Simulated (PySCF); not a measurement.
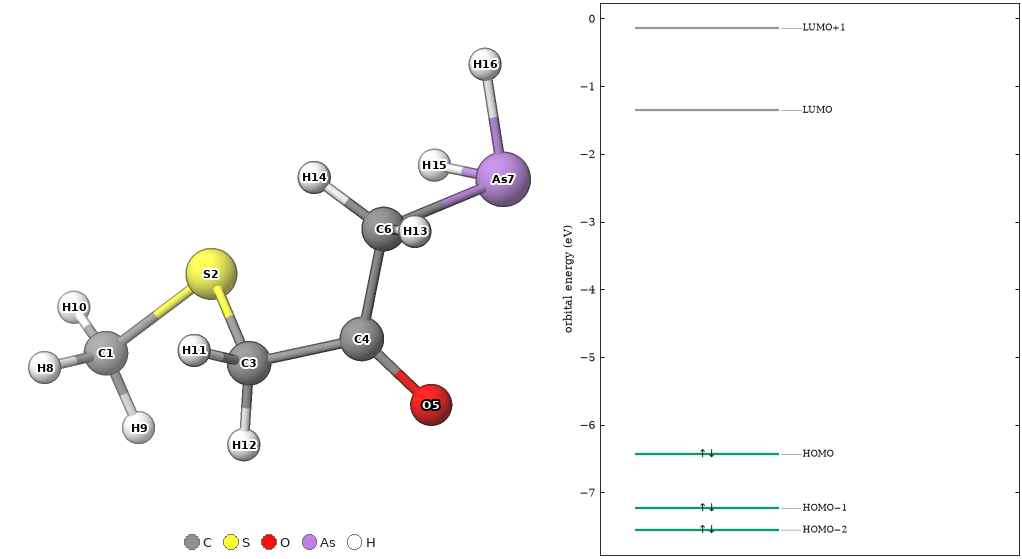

C₄H₉AsOS, SMILES CSCC(=O)C[AsH2]. Kohn-Sham orbital energies near the frontier, B3LYP/def2-SVPD in PySCF, at a GFN2-xTB geometry (no frequency check), isolated molecule; empty levels in grey, levels within 0.03 eV side by side.

Question: Where do the frontier orbitals lie?

Answer: HOMO at −6.44 eV, LUMO at −1.36 eV, 5.08 eV apart.

Question: List the levels with the atoms that carry most of them (a dash for levels above zero or within 0.03 eV of another, where shares mean little).

Answer:
```csv
orbital,energy (eV),Löwdin shares
LUMO+1,−0.14,"As7 19 %, S2 19 %, C6 12 %"
LUMO,−1.36,"C4 34 %, O5 27 %, As7 11 %"
HOMO,−6.44,"S2 63 %, C1 9 %, C3 9 %"
HOMO−1,−7.24,"As7 32 %, O5 26 %, C6 10 %"
HOMO−2,−7.56,"O5 33 %, As7 30 %, C6 11 %"
```

Note: the tight-binding geometry is rougher than a DFT one and adds to the error; one conformer of a flexible molecule; empty levels above zero depend strongly on the basis.

The TDDFT B3LYP/def2-SVPD run behind this (16 atoms in its input) took 55 s of wall time on one thread of Arm Neoverse V1, with a peak memory of 0.96 GiB. The host was shared, so the time is rough.
